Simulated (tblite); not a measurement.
**CH$_{4}$As$_{2}$GaN: frequency calculation**

- system: CH$_{4}$As$_{2}$GaN
- method: GFN2-xTB harmonic vibrations, gas phase (tblite 0.8.0)

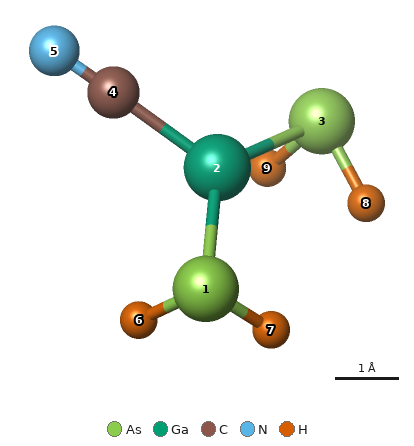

*The input geometry (ball-and-stick view, seen at a tilt; atoms are numbered from 1 in the order of the input). Sticks mark near contacts.*

### Input file
```
{"job": {"kind": "ir", "xc": "GFN2-xTB", "basis": "xTB"}, "charge": 0, "multiplicity": 1}
As     1.414625    -1.521055     1.209088
Ga     0.205161     0.413720     0.234156
As    -0.070916     1.327371    -2.056375
C     -0.899784     1.418876     1.634139
N     -1.529916     1.972160     2.426434
H      0.041972    -2.141814     1.368883
H      1.452387    -2.057548    -0.212043
H      0.715920     0.107518    -2.505712
H     -1.329449     0.480772    -2.098571
```

The first line tells a small driver script what to run in tblite; the rest is the geometry in Å.

Command:
```bash
OMP_NUM_THREADS=1 python <driver script> task.json out
```

### The program's output
```
mode    cm-1     km/mol
  1      23.9      0.10
  2      44.4      0.89
  3      49.1      8.99
  4      56.6      6.96
  5      61.1      2.45
  6     152.9      0.92
  7     161.0      0.08
  8     203.8      8.39
  9     261.5     51.35
 10     352.2     57.28
 11     496.8      3.10
 12     518.9      1.48
 13     554.8      1.79
 14     571.7      4.29
 15     992.3     14.68
 16     996.3    255.44
 17    1775.7    190.39
 18    1797.3    896.73
 19    1807.5    483.56
 20    1820.3    651.97
 21    2269.1     60.74
```

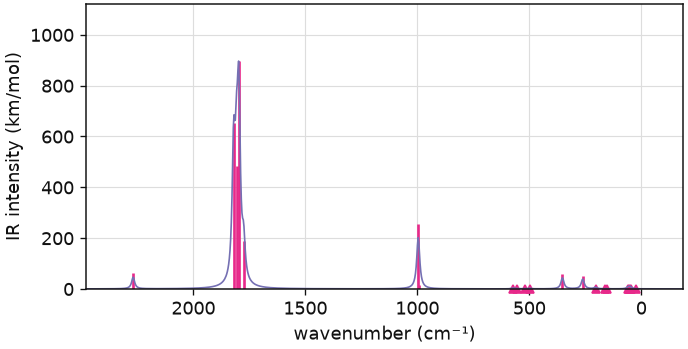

*Harmonic infrared spectrum, unscaled: sticks (degenerate modes added up, dark ones marked on the axis) with a Lorentzian envelope of 16 cm⁻¹ full width, scaled to the tallest stick.*

21 modes from 24 to 2269 cm⁻¹, none imaginary. The strongest line is at 1797 cm⁻¹ (897 km/mol).

### Results in brief

- outcome: converged
- hardware: 1 CPU thread, shared host
- wall time: 0.81 s
- peak memory: 0.17 GiB

Hardware: one thread of Intel Xeon at 2.5 GHz. The machine was shared with other jobs.
